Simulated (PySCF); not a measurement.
**C$_{3}$H$_{9}$AsSi$_{2}$ (SMILES CC#C[SiH2][AsH][SiH3]): density, localisation and related maps**

```xyz
15

C     2.7284   -1.4050   -0.4201
C     1.7652   -0.3142   -0.4351
C     0.9578    0.6003   -0.4541
Si   -0.3211    1.9011   -0.4026
As   -1.5804    1.5217    1.5891
Si   -2.1151   -0.7190    0.9624
H     3.0423   -1.6707   -1.4430
H     2.2972   -2.3064    0.0460
H     3.6310   -1.1288    0.1494
H     0.3106    3.2499   -0.3433
H    -1.1720    1.8187   -1.6240
H    -2.8710    2.0822    0.9838
H    -3.3608   -1.1198    1.6799
H    -0.9973   -1.6005    1.4015
H    -2.3246   -0.8899   -0.5053
```

Geometry: B3LYP-D3(BJ)/def2-SVP.

Theory: DFT single point, gas phase, functional B3LYP in PySCF 2.14.0, density-fitted response routines.

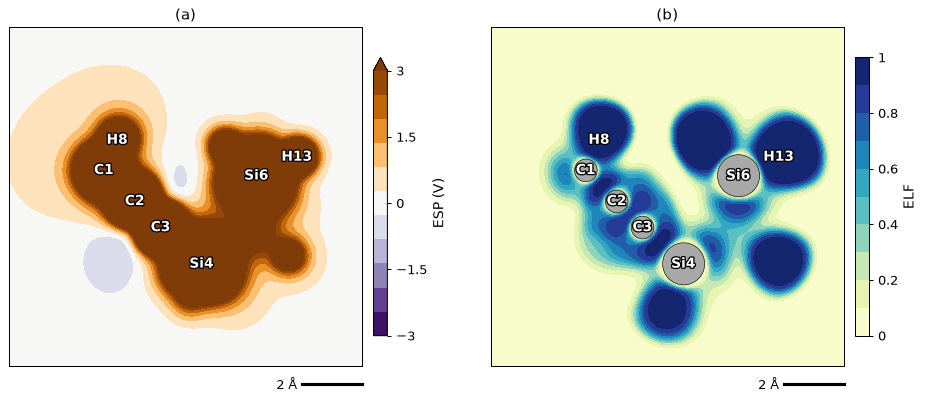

Figure 1. (a) electrostatic potential; (b) electron localisation function on the plane of atoms C2, C1 and H8. Grey discs cover the atomic cores in the ELF map.

**What does the map show?**

The plane passes through C, Si and H nuclei. C–C (1.22 Å): the ELF peaks at about 0.85 between the atoms: a short, multiple covalent bond. C–Si (1.83 Å): the ELF peaks at about 0.95 between the atoms: a covalent bond. C–H (1.10 Å): the ELF climbs to about 1 towards the hydrogen, as it does in any bond to H (an ordinary covalent bond to hydrogen). Si–H (1.49 Å): the ELF climbs to about 1 towards the hydrogen. In this plane, outside the dense part of the molecule, the potential is most negative (−0.8 V) near C3.

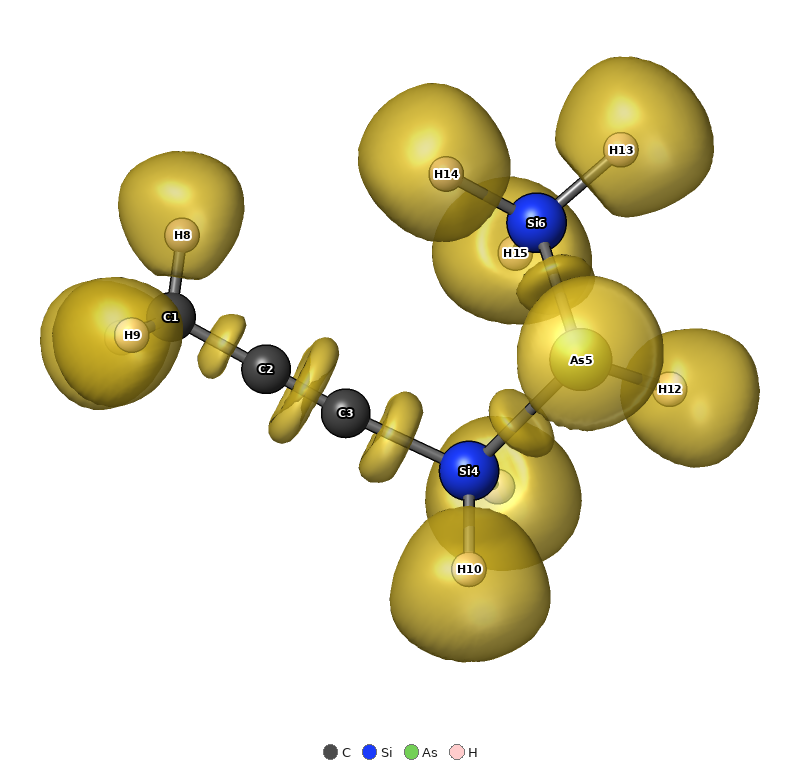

Figure 2. Isosurface of the electron localisation function at 0.85 (yellow), seen across its widest extent. Only the valence region is drawn (cores and ρ < 0.01 e/Å³ removed).

**Describe the localisation domains.**

At this value the surface marks out two regions between bonded As–Si atoms (shared pairs), two regions between bonded C–C atoms (shared pairs), one region between bonded C–Si atoms (shared pairs), nine regions around hydrogen nuclei and one lobe on As, pointing away from the bonds (lone pairs).

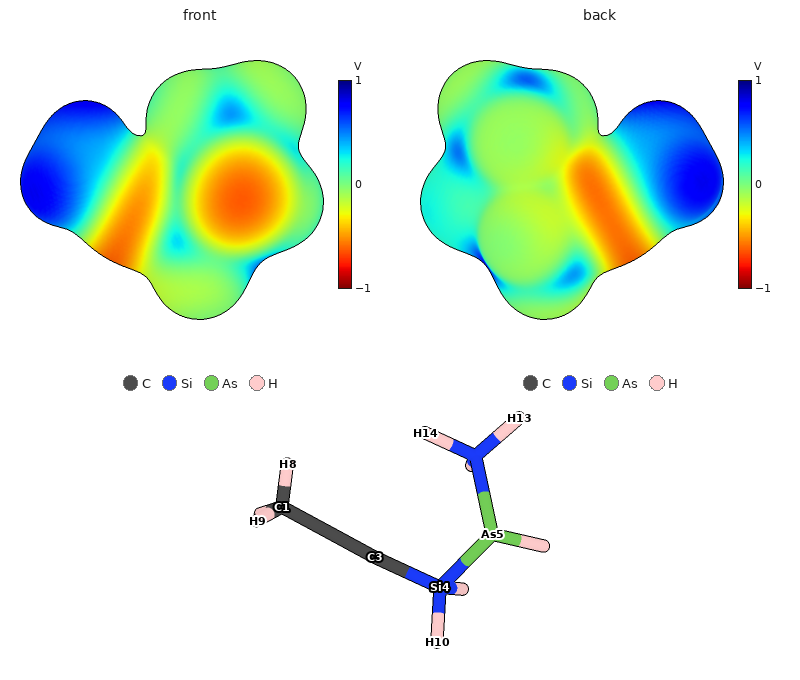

Figure 3. The molecular electrostatic potential painted on the density surface at 0.001 e/bohr³, seen from the front and from behind; the colour scale runs from red (negative) to blue (positive). The bare structure is drawn below in the same view.

**Which sites attract a positive test charge, and which a negative one?**

A positive charge is drawn to the negative regions and a negative charge to the positive ones. The most negative region (about −0.6 V) lies over C2, C3 and As5, the most positive (about +0.8 V) over H7, H8 and H9.

**How polar is the molecule by this calculation?**

Its dipole moment is 1.73 D.

Cost: the PySCF run behind this (15 atoms in its input) needed 32 s on one thread of Arm Neoverse N1, with a peak memory of 0.7 GiB. The host was shared with other jobs, which can slow a run.
